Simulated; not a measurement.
**Cost against accuracy in the optics of MgI2 (model structure)**

How far do the settings move the optical read-outs of MgI2 (model structure)? The cell was made here by substitution or stacking, whether or not such a phase is known.

Method: DFT, PBE, plane-wave PAW, default files, scalar-relativistic, independent-particle optical response without local fields.

### 1. Set-up

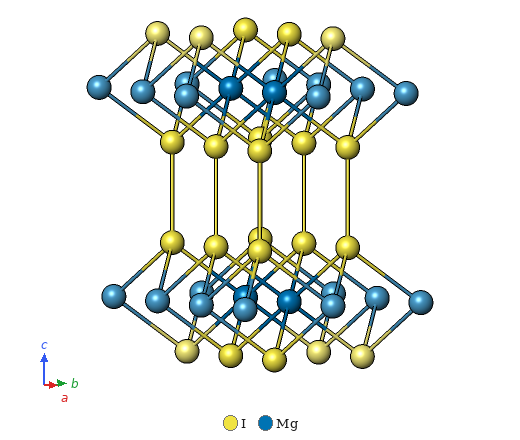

The cell as given, from the side, with the c axis up (iodine yellow, magnesium blue). 2×1×1 cells are drawn. Some periodic images of atoms are drawn too.

The cell holds 6 atoms: 4 I and 2 Mg. Its edges and angles: a = 4.140 Å, b = 4.140 Å, c = 43.760 Å, α = 90.0°, β = 90.0°, γ = 120.0°. A layer of MgI2 put 3.1 Å above a layer of MgI2 on their mean lattice constant, shifted by (0.333, 0.667). Vacuum lies along c. The height across the vacuum is the one that the program set for its solve, not the one typed.

### 2. Relaxation

Spectra hang on bond lengths, so the cell is first brought to its minimum.

This step: DFT, PBE, plane-wave PAW, default files, scalar-relativistic, relaxation.

Input file input.yaml:

```yaml
crystal:
  lattice:
    - [4.14, 0.0, 0.0]
    - [-2.07, 3.58534517, 0.0]
    - [0.0, 0.0, 25.98000029]
  atoms:
    - { symbol: I, position: [0.0, 0.0, 0.44033872] }
    - { symbol: I, position: [0.66666667, 0.33333333, 0.30792917] }
    - { symbol: I, position: [0.33333333, 0.66666667, 0.69207083] }
    - { symbol: I, position: [0.0, 0.0, 0.55966128] }
    - { symbol: Mg, position: [0.33333333, 0.66666667, 0.37413395] }
    - { symbol: Mg, position: [0.66666666, 0.33333334, 0.62586605] }
  periodic: [true, true, false]
kpoints:
  mp_grid: { grid: [8, 8, 1] }
scf:
  occupations: { method: fermi_dirac, width: 0.05 }
hamiltonian:
  xc: pbe
  pseudopotentials: { kind: paw }
  dispersion: d3bj
output:
  forces: true
  stress: true
relax:
  f_tol: 0.02
  max_steps: 50
  cell: {}
```

Launch:

```console
> dft run input.yaml --threads 4 --pin off --max-ram 8192MiB --backend cpu --events-out ev --progress --plain --runs-dir out
```

Numbers of over 12 decimals in the logs are rounded to 6 here.

The log of the run:

```text
[...]
- [-2.063472, 3.574038, 0]
    - [0, 0, 43.760001]
  atoms:
    - { symbol: I, position: [-5.569234854616916e-17, -3.206613833444114e-17, 0.249607] }
    - { symbol: I, position: [0.666667, 0.333333, 0.172780] }
    - { symbol: I, position: [0.333333, 0.666667, 0.420913] }
    - { symbol: I, position: [-1.8322519486447733e-17, -2.1389044317377868e-17, 0.344086] }
    - { symbol: Mg, position: [0.333333, 0.666667, 0.211202] }
    - { symbol: Mg, position: [0.666667, 0.333333, 0.382491] }
[key lines of the parts left out:]
SCF converged after 6 iterations
Free energy (F): -33907.145744 eV
Fermi energy:    -4.531851 eV
P = ½ c Tr σ = -0.0249 N/m
```

The job ended after 26 s (4 threads of Arm Neoverse V2, shared host; peak memory 1.2 GiB; 98 s of CPU time).

With the open boundary the program solves in a cell lengthened to 43.8 Å along the normal; volumes below are of that cell.

Relaxation path:

| step | energy less that of the first step (eV) | largest force component (eV/Å) | volume (Å³) |
| --- | --- | --- | --- |
| 1 | 0.0000 | 2.0193 | 649.54 |
| 2 | -0.4134 | 0.3258 | 650.10 |
| 3 | -0.5357 | 0.2920 | 643.77 |
| 4 | -0.5807 | 0.2182 | 641.87 |
| 5 | -0.6077 | 0.0168 | 645.60 |
| 6 | -0.6080 | 0.0055 | 645.45 |
| 7* | -0.6079 | 0.0055 | 645.45 |

Relaxation steps marked * repeat the geometry before them on a plane-wave basis chosen anew for their cell, so energy and pressure can jump there.

Forces are held to the 12 operations that the run works with; a distortion that breaks them can't arise in this run.

| cell as run | before | after | change |
| --- | --- | --- | --- |
| a (Å) | 4.140 | 4.127 | -0.3 % |
| b (Å) | 4.140 | 4.127 | -0.3 % |

The atoms that moved most (Å, along periodic axes as changes of fractional coordinates times the final cell, across vacuum about the mean position):

| atom | dx | dy | dz | length |
| --- | --- | --- | --- | --- |
| I4 | 0.000 | 0.000 | 0.517 | 0.517 |
| I1 | 0.000 | 0.000 | -0.517 | 0.517 |
| Mg5 | 0.000 | 0.000 | -0.478 | 0.478 |
| Mg6 | 0.000 | 0.000 | 0.478 | 0.478 |
| I2 | 0.000 | 0.000 | -0.439 | 0.439 |
| I3 | 0.000 | 0.000 | 0.439 | 0.439 |

Final coordinates:

```cif
data_structure
_symmetry_space_group_name_H-M 'P 1'
_symmetry_Int_Tables_number 1
_cell_length_a 4.1269
_cell_length_b 4.1269
_cell_length_c 43.7600
_cell_angle_alpha 90.000
_cell_angle_beta 90.000
_cell_angle_gamma 120.000
_cell_volume 645.45
loop_
_atom_site_label
_atom_site_type_symbol
_atom_site_fract_x
_atom_site_fract_y
_atom_site_fract_z
_atom_site_occupancy
I1 I 0.00000 0.00000 0.24961 1
I2 I 0.66667 0.33333 0.17278 1
I3 I 0.33333 0.66667 0.42091 1
I4 I 0.00000 0.00000 0.34409 1
Mg5 Mg 0.33333 0.66667 0.21120 1
Mg6 Mg 0.66667 0.33333 0.38249 1
```

The relaxation ends with a largest force component of 0.0055 eV/Å.

### 3. Spectrum

The spectrum is a sum over vertical transitions between filled and empty bands at the fixed density, so many empty bands are needed.

This step: DFT, PBE, plane-wave PAW, default files, scalar-relativistic, independent-particle optical response without local fields.

Input file input.yaml:

```yaml
crystal:
  lattice:
    - [4.1269432522, 0.0, 0.0]
    - [-2.0634716261, 3.5740376963, 0.0]
    - [0.0, 0.0, 25.86]
  atoms:
    - { symbol: I, position: [0.0, 0.0, 0.4200615671] }
    - { symbol: I, position: [0.6666666667, 0.3333333333, 0.2900562217] }
    - { symbol: I, position: [0.3333333333, 0.6666666667, 0.7099437783] }
    - { symbol: I, position: [0.0, 0.0, 0.5799384329] }
    - { symbol: Mg, position: [0.3333333333, 0.6666666667, 0.3550735191] }
    - { symbol: Mg, position: [0.6666666667, 0.3333333333, 0.6449264809] }
kpoints:
  mp_grid: { grid: [8, 8, 1] }
scf:
  occupations: { method: fixed }
hamiltonian:
  xc: pbe
  pseudopotentials: { kind: paw }
output:
  optics:
    e_range: [0, 10]
    de: 0.05
    sigma: 0.1
    nscf_kmesh: { grid: [12, 12, 1] }
    bands: { spectra_wanted_up_to: 10 }
```

The log of the run:

```text
[...]
Crystal: 6 atoms, lattice volume = 381.431 Å³
Basis set: ecut = 420 eV, 7371 PW (Γ)
Bands: 53, of which v1, the nominal top of the filled ones, is band 44 counted from 1 (43 counted from 0)
[...]
k-points: 10 of 64
[...]
SCF 1 converged in 9 iterations: F = -33905.582380 eV  dr2 = 5.72e-12
[...]
SCF converged after 9 iterations
Free energy (F): -33905.582380 eV
[...]
Fermi energy:    -0.310047 eV
[...]
(head of the table of spectra)
# eps_inf(xx yy zz) = 3.097365 3.097365 2.898302
# eps_inf_bands = all
# eps_inf_summed_bands(xx yy zz) = 3.037325 3.037325 2.838101
# eps_inf_completed(xx yy zz) = 3.097365 3.097365 2.898302
# k_sum = mesh_cells
# eps2_relative_error = 0.0013
# eps_inf_relative_error = 0.0043
# f_sum_n_eff(xx yy zz) = 33.461207 33.461207 33.471005 of n_electrons = 88.000000
# f_sum_n_eff_momentum_only(xx yy zz) = 26.920334 26.920334 26.878715
# n_bands = 90
# n_bands_set_by = photon_energy
# valid_up_to_ev = 15.084744
# evaluated_top_ev = 92.050000
# all_electron_strengths = true
# band_completion = completed
# lanczos_steps = 8
# wanted_up_to_ev = 10.000000
# change_inside_cells = 0.0007 (estimated)
```

Elapsed: 56 s, on 4 threads; peak memory 1.5 GiB.

Read-outs, printed or worked out from the files:

```
static polarisability along x                         : 4.316 Å
onset (0.5 % absorbance, or the direct gap if higher) : 3.954 eV
strongest absorbance peak                             : 7.439 eV
peak absorbance                                       : 32.69 %
least direct gap on the mesh                          : 3.954 eV
bands summed                                          : 90
spectra valid up to                                   : 15.08 eV
program's estimate of the k-sum error in Im epsilon   : 0.13 %
electrons in the f-sum                                : 33.46
```

Table of absorbance of the free sheet, E ∥ x or y by photon energy; read off at these points:

| photon energy (eV) | absorbance of the free sheet, E ∥ x or y (%) |
| --- | --- |
| 3.50 | 0 |
| 4.00 | 1.49 |
| 4.50 | 5.44 |
| 5.00 | 18.9 |
| 5.40 | 26.8 |
| 5.50 | 25.1 |
| 6.00 | 27.4 |
| 6.50 | 28.1 |
| 7.00 | 32.1 |
| 7.50 | 32.0 |
| 8.00 | 27.6 |
| 8.50 | 19.7 |
| 9.00 | 14.6 |
| 9.50 | 11.5 |
| 10.00 | 13.0 |

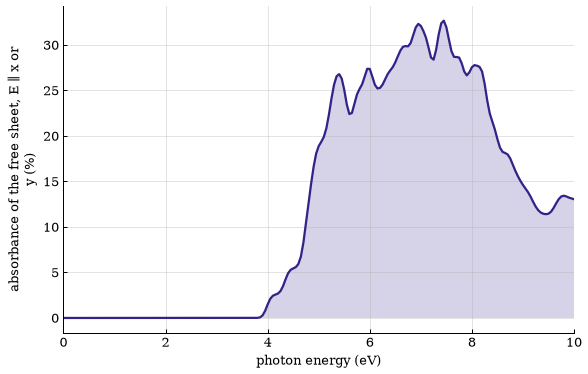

Absorbance of the free sheet, E ∥ x or y against photon energy.

### 4. Line width, 0.03 eV

The broadening is typed; it stands in for lifetimes and for the finite mesh, and it sets peak heights.

input.yaml, as its differences from that of step 3:

```diff
@@ -23,3 +23,3 @@
     de: 0.05
-    sigma: 0.1
+    sigma: 0.03
     nscf_kmesh: { grid: [12, 12, 1] }
```

The log of the run:

```text
[...]
Crystal: 6 atoms, lattice volume = 381.431 Å³
Basis set: ecut = 420 eV, 7371 PW (Γ)
Bands: 53, of which v1, the nominal top of the filled ones, is band 44 counted from 1 (43 counted from 0)
[...]
k-points: 10 of 64
[...]
SCF 1 converged in 9 iterations: F = -33905.582380 eV  dr2 = 5.72e-12
[...]
SCF converged after 9 iterations
Free energy (F): -33905.582380 eV
[...]
Fermi energy:    -0.310047 eV
[...]
(head of the table of spectra)
# eps_inf(xx yy zz) = 3.097243 3.097243 2.898224
# eps_inf_bands = all
# eps_inf_summed_bands(xx yy zz) = 3.035619 3.035619 2.836743
# eps_inf_completed(xx yy zz) = 3.097243 3.097243 2.898224
# k_sum = mesh_cells
# eps2_relative_error = 0.0010
# eps_inf_relative_error = 0.0041
# f_sum_n_eff(xx yy zz) = 33.255046 33.255046 33.288750 of n_electrons = 88.000000
# f_sum_n_eff_momentum_only(xx yy zz) = 26.827429 26.827429 26.803695
# n_bands = 89
# n_bands_set_by = photon_energy
# valid_up_to_ev = 15.217085
# evaluated_top_ev = 91.350000
# all_electron_strengths = true
# band_completion = completed
# lanczos_steps = 9
# wanted_up_to_ev = 10.000000
# change_inside_cells = 0.0007 (estimated)
```

Run time: 59 s. Hardware: 4 threads; peak memory 1.5 GiB; 3.7 min of CPU time.

This step gave:

```
onset (0.5 % absorbance, or the direct gap if higher) : 3.961 eV
strongest absorbance peak                             : 7.444 eV
peak absorbance                                       : 33.87 %
bands summed                                          : 89
spectra valid up to                                   : 15.22 eV
program's estimate of the k-sum error in Im epsilon   : 0.1 %
electrons in the f-sum                                : 33.26
```

The absorbance of the free sheet has structure finer than the step of the table below, so its rows give means over 0.5 eV, whole bins alone (the curve runs from 0 to 10 eV). Peaks (eV: height): base run 5.40: 26.8, 6.95: 32.3, 7.45: 32.7; line width, 0.03 eV 5.35: 27.7, 5.95: 29.9, 6.95: 33.7, 7.45: 33.9.

The runs together. The absorbance of the free sheet by photon energy; means over each step:

| photon energy (eV) | base run (%) | line width, 0.03 eV (%) |
| --- | --- | --- |
| 3.5 | 5.6e-5 | 0 |
| 4.0 | 1.39 | 1.37 |
| 4.5 | 5.66 | 5.44 |
| 5.0 | 18.1 | 18.1 |
| 5.5 | 24.7 | 24.7 |
| 6.0 | 26.0 | 26.0 |
| 6.5 | 28.1 | 28.2 |
| 7.0 | 30.7 | 30.6 |
| 7.5 | 30.3 | 30.3 |
| 8.0 | 27.4 | 27.5 |
| 8.5 | 20.3 | 20.1 |
| 9.0 | 14.7 | 14.7 |
| 9.5 | 12.0 | 11.9 |

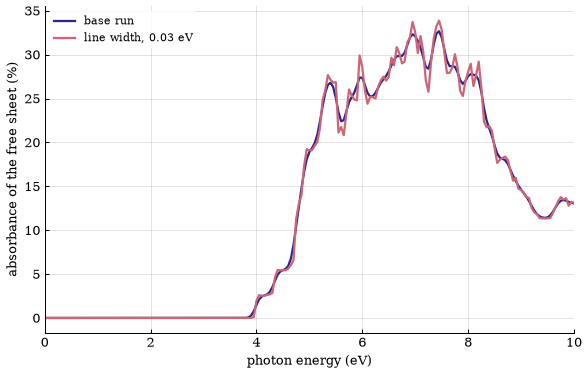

Absorbance of the free sheet, plotted against photon energy.

The static polarisability stays at 4.32 Å, the least direct gap stays at 3.95 eV, the onset hardly moves (3.954 to 3.961 eV) and the strongest peak stays at 7.44 eV, at about the same cost.

### 5. Sum at the mesh points, 10×10×1

How good is the plain sum over mesh points?

input.yaml, as its differences from that of step 4:

```diff
@@ -23,4 +23,5 @@
     de: 0.05
-    sigma: 0.03
-    nscf_kmesh: { grid: [12, 12, 1] }
+    sigma: 0.1
+    nscf_kmesh: { grid: [10, 10, 1] }
+    kdotp_interpolation: "off"
     bands: { spectra_wanted_up_to: 10 }
```

The log of the run:

```text
[...]
Crystal: 6 atoms, lattice volume = 381.431 Å³
Basis set: ecut = 420 eV, 7371 PW (Γ)
Bands: 53, of which v1, the nominal top of the filled ones, is band 44 counted from 1 (43 counted from 0)
[...]
k-points: 10 of 64
[...]
SCF 1 converged in 9 iterations: F = -33905.582380 eV  dr2 = 5.72e-12
[...]
SCF converged after 9 iterations
Free energy (F): -33905.582380 eV
[...]
Fermi energy:    -0.310047 eV
[...]
(head of the table of spectra)
# eps_inf(xx yy zz) = 3.097902 3.097902 2.898117
# eps_inf_bands = all
# eps_inf_summed_bands(xx yy zz) = 3.038030 3.038030 2.837912
# eps_inf_completed(xx yy zz) = 3.097902 3.097902 2.898117
# k_sum = mesh_points (output.optics.kdotp_interpolation: off)
# eps_inf_relative_error = 0.0028
# f_sum_n_eff(xx yy zz) = 33.489726 33.489726 33.466842 of n_electrons = 88.000000
# f_sum_n_eff_momentum_only(xx yy zz) = 26.941533 26.941533 26.871716
# n_bands = 90
# n_bands_set_by = photon_energy
# valid_up_to_ev = 15.098874
# evaluated_top_ev = 91.700000
# all_electron_strengths = true
# band_completion = completed
# lanczos_steps = 8
# wanted_up_to_ev = 10.000000
```

The job ended after 19 s (4 threads; peak memory 1.1 GiB).

Read-outs, printed or worked out from the files:

```
static polarisability along x : 4.317 Å
bands summed                  : 90
spectra valid up to           : 15.10 eV
electrons in the f-sum        : 33.49
```

The sum runs over mesh points 0.18 Å⁻¹ apart with no interpolation, so peaks are partly noise of the mesh and static values carry its error.

The absorbance of the free sheet has structure finer than the step of the table below, so its rows give means over 0.5 eV, whole bins alone (the curve runs from 0 to 10 eV). Peaks (eV: height): base run 5.40: 26.8, 6.95: 32.3, 7.45: 32.7; sum at the mesh points, 10×10×1 4.35: 6.98, 5.50: 28.6, 5.75: 27.7, 7.45: 35.0, 8.05: 27.9.

The runs together. Table of absorbance of the free sheet by photon energy; means over each step:

| photon energy (eV) | base run (%) | sum at the mesh points, 10×10×1 (%) |
| --- | --- | --- |
| 3.5 | 5.6e-5 | 4.9e-4 |
| 4.0 | 1.39 | 1.13 |
| 4.5 | 5.66 | 5.98 |
| 5.0 | 18.1 | 17.8 |
| 5.5 | 24.7 | 25.3 |
| 6.0 | 26.0 | 23.7 |
| 6.5 | 28.1 | 29.9 |
| 7.0 | 30.7 | 29.9 |
| 7.5 | 30.3 | 30.6 |
| 8.0 | 27.4 | 26.3 |
| 8.5 | 20.3 | 21.2 |
| 9.0 | 14.7 | 15.0 |
| 9.5 | 12.0 | 11.8 |

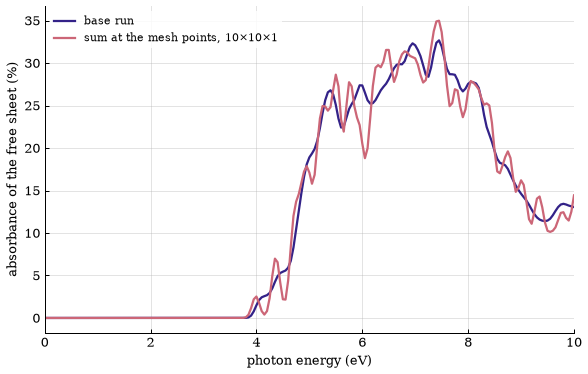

Absorbance of the free sheet against photon energy.

The static polarisability stays at 4.32 Å and the least direct gap stays at 3.95 eV, in 34 % of the base run's time.

### 6. The ladder

Times are for 4 threads of Arm Neoverse V2, shared host. The runs compared:

| no. | run | static polarisability along x (Å) | least direct gap on the mesh (eV) | time | memory (GiB) |
| --- | --- | --- | --- | --- | --- |
| 1 | spectrum | 4.316 | 3.954 | 56 s | 1.5 |
| 2 | line width, 0.03 eV | 4.316 | 3.954 | 59 s | 1.5 |
| 3 | sum at the mesh points, 10×10×1 (k not converged) | 4.317 | 3.954 | 19 s | 1.1 |

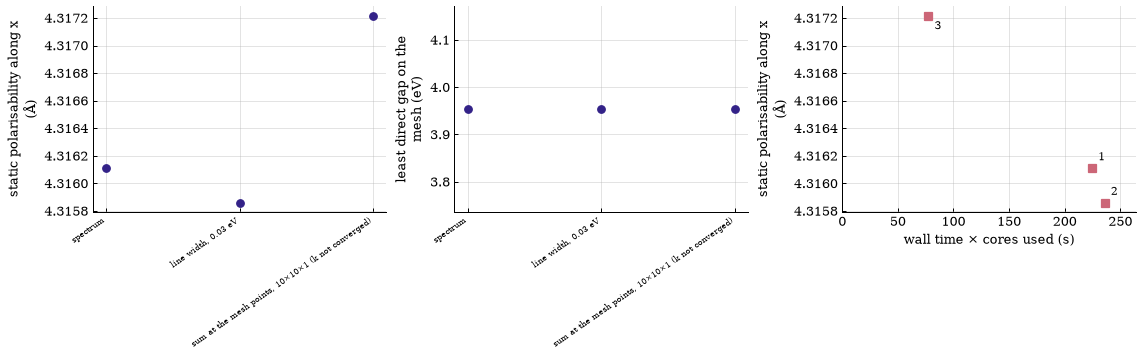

The series as plots; the last panel sets the first result against cost, with the runs numbered as in the table.

### 7. Summary of results

```json
{"static polarisability along x": "4.32 Å", "onset (0.5 % absorbance, or the direct gap if higher)": "3.95 eV", "strongest absorbance peak": "7.44 eV", "peak absorbance": "32.7 %"}
```

In words: The static polarisability changes by under 1 % in “sum at the mesh points, 10×10×1” and “line width, 0.03 eV”. In the base run the highest peak of the absorbance is 32.7 % of normally incident light, at 7.44 eV (E ∥ x, up to 10 eV). Excitons and phonon-assisted transitions are missing, and so are local fields; PBE gaps are as a rule too small, which pulls the onset down and the polarisability up. In the base run ε includes the program's bounded estimate of what the bands above those summed add. Spin-orbit coupling is left out although heavy atoms are present. In the base run the cell is 25.9 Å high, and the in-plane polarisability is (ε − 1) times that height over 4π; a run in another cell uses its own height.

[Logs are printed without paths, hosts, clocks, repeated set-up lines and the standing remarks that a program may print on its own settings, such as how far it seeks lower states.]

[Hosts, paths, dates, database ids (printed as entryN), source tags and the programs' standing remarks are cut or masked in the printed files.]
